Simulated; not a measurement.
**Lr: atomic calculation**

- system: atomic lawrencium (Lr) in the configuration [Rn] 5f14 7s2 7p1 (high spin).
- method: scalar-relativistic Kohn-Sham, Slater X-alpha with alpha = 0.618, spin-polarised, spherical densities, finite nucleus (the in-house radial solver)

Key numbers:

- outcome: converged
- total energy: −37422.2178 hartree
- kinetic energy: 46510.3720 hartree
- electron–nucleus energy: −97098.6130 hartree
- Hartree energy: 13678.0833 hartree
- exchange–correlation energy: −512.060152 hartree
- radius at density 0.001 e/bohr³: 5.28 bohr
- SCF iterations: 15
- hardware: 1 CPU thread, shared host

The input:
```
Z 103
configuration [Rn] 5f14 7s2 7p1
relativity scalar-relativistic
functional xalpha 0.618
spin polarised
nucleus finite rms 5.9465 fm
c 137.035999084
```

Energies in input and log are in hartree, lengths in bohr (the nuclear radius in fm).

Output:
```
1s      1   1.0000       -5642.59995406
2s      1   1.0000       -1103.59226033
2p      1   3.0000        -874.49513651
3s      1   1.0000        -288.14212734
3p      1   3.0000        -226.13413160
3d      1   5.0000        -181.43550048
4s      1   1.0000         -77.93007995
4p      1   3.0000         -57.78581485
4d      1   5.0000         -40.77353890
4f      1   7.0000         -23.88823840
5s      1   1.0000         -18.25161211
5p      1   3.0000         -11.70590694
5d      1   5.0000          -5.79093748
5f      1   7.0000          -0.44141813
6s      1   1.0000          -2.61837436
6p      1   3.0000          -1.12604236
7s      1   1.0000          -0.21253258
7p      1   1.0000          -0.05392178
1s      2   1.0000       -5642.59989802
2s      2   1.0000       -1103.59222737
2p      2   3.0000        -874.49508619
3s      2   1.0000        -288.14210892
3p      2   3.0000        -226.13411113
3d      2   5.0000        -181.43547869
4s      2   1.0000         -77.93003800
4p      2   3.0000         -57.78576876
4d      2   5.0000         -40.77349124
4f      2   7.0000         -23.88819805
5s      2   1.0000         -18.25154694
5p      2   3.0000         -11.70585058
5d      2   5.0000          -5.79083932
5f      2   7.0000          -0.44105551
6s      2   1.0000          -2.61790639
6p      2   3.0000          -1.12530288
7s      2   1.0000          -0.19586356
7p      2   0.0000          -0.02379343
Etot -37422.21782371107
Ekin 46510.37196151478
Encl -97098.61296551753
Eh 13678.083332302882
Exc -512.0601520112018
err 5.586331236124977e-09
it 15
```

Orbitals:

```csv
orbital,occupation,energy (eV),⟨r⟩ (bohr),outer maximum (bohr)
1s up,1,−153543.0,0.01144,0.00650
1s down,1,−153543.0,0.01144,0.00650
2s up,1,−30030.3,0.04795,0.0402
2s down,1,−30030.3,0.04795,0.0402
2p up,3,−23796.2,0.04637,0.0357
2p down,3,−23796.2,0.04637,0.0357
3s up,1,−7840.7,0.1243,0.115
3s down,1,−7840.7,0.1243,0.115
3p up,3,−6153.4,0.1313,0.121
3p down,3,−6153.4,0.1313,0.121
3d up,5,−4937.1,0.1203,0.0993
3d down,5,−4937.1,0.1203,0.0993
4s up,1,−2120.6,0.2662,0.255
4s down,1,−2120.6,0.2662,0.255
4p up,3,−1572.4,0.2922,0.278
4p down,3,−1572.4,0.2922,0.278
4d up,5,−1109.5,0.3018,0.281
4d down,5,−1109.5,0.3018,0.281
4f up,7,−650.032,0.2903,0.239
4f down,7,−650.031,0.2903,0.239
5s up,1,−496.652,0.5355,0.514
5s down,1,−496.650,0.5355,0.514
5p up,3,−318.534,0.6109,0.579
5p down,3,−318.532,0.6109,0.579
5d up,5,−157.579,0.7033,0.644
5d down,5,−157.577,0.7032,0.644
6s up,1,−71.250,1.176,1.07
6s down,1,−71.237,1.176,1.07
6p up,3,−30.641,1.514,1.32
6p down,3,−30.621,1.512,1.32
5f up,7,−12.012,1.001,0.766
5f down,7,−12.002,1.001,0.766
7s up,1,−5.783,3.410,2.86
7s down,1,−5.330,3.314,2.81
7p up,1,−1.467,5.600,4.50
7p down,0,−0.647,5.632,4.31
```

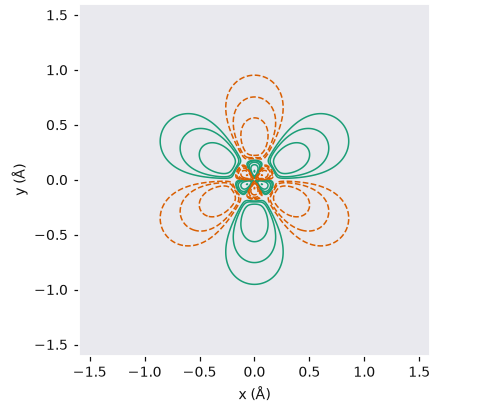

*One occupied orbital of down spin is shown. In the xy plane through the nucleus, contours of ψ are drawn, solid for positive and dashed for negative values, each about twice the one before. (1 bohr = 0.529 Å.) The radial function comes from the spherical calculation and is multiplied by a real spherical harmonic; the overall sign is chosen so that the largest lobe of P(r) is positive; at the scalar-relativistic level it is the large component.*

It is 5f(y(3x²−y²)) of down spin. It has three nodal planes that hold the z axis and 1 radial node, at r = 0.350 bohr. The outermost maximum of P² lies at 0.766 bohr, ⟨r⟩ = 1.00 bohr, 90 % of the charge lies within 1.60 bohr, and the eigenvalue is −12.0 eV, with 7 electrons in the shell for this spin.

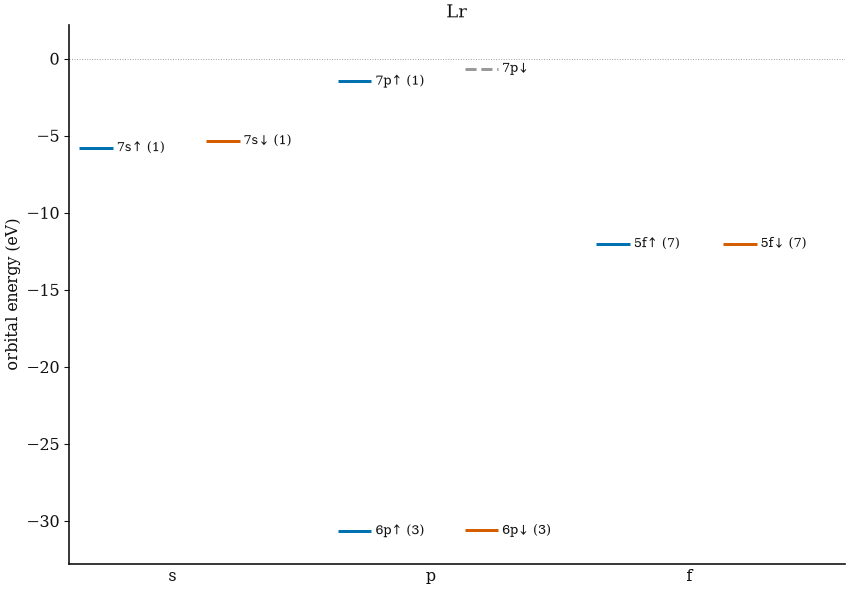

*The outer levels are drawn by angular momentum (occupations in brackets, up spins at the left of each column and down spins at the right, empty levels dashed).*

The highest occupied level is 7p up at −1.47 eV. The highest 3 occupied levels, from the top down, are 7p up (−1.47 eV), 7s down (−5.33 eV), 7s up (−5.78 eV). The lowest empty level drawn is 7p down at −0.647 eV. The largest exchange splitting (down less up) among the shells drawn in both spins is that of 7p, 0.820 eV.

Run time: the run behind this needed 0.47 s of wall time on one thread (processor not recorded).
